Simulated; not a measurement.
# O on W(110): the work function

The potential energy of an electron, averaged over planes parallel to the surface, for a clean slab of W(110) and one with O on its upper face (PBE). Zero is each slab's Fermi level.

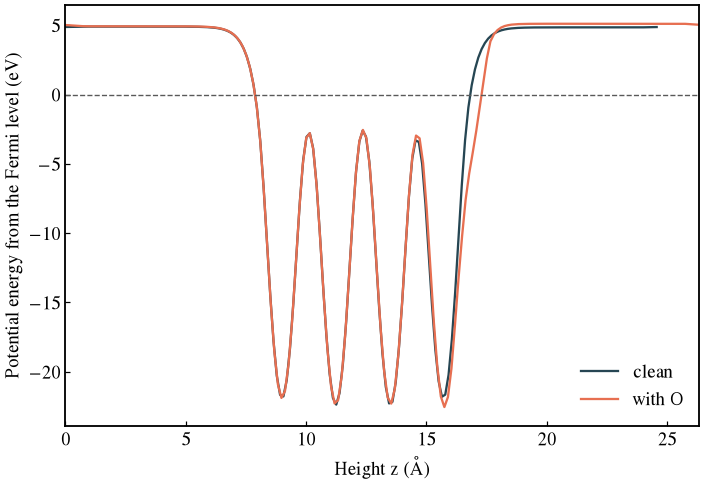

There is one O atom to 14.1 Å² of surface. O raises the work function of the covered face from 4.84 to 5.10 eV; the bare lower face of the same slab stays at 4.92 eV. A rise means that the layer carries a dipole with its negative end outwards, of 0.02 e Å for each adsorbate. The slopes at the cell's edges are the counter-step of the dipole correction.

Unless a measurement is named, the values are calculated.

What the underlying runs cost (PBE, cutoff 420 eV), all on 4 threads of Arm Neoverse V1, shared host:

| run | formula | atoms | k-mesh | wall time |
| --- | --- | --- | --- | --- |
| relaxation of atoms | W | 4 | 12×12×1 | 29 s |
| relaxation of atoms and DOS | W8O | 18 | 6×6×1 | 9.5 min |
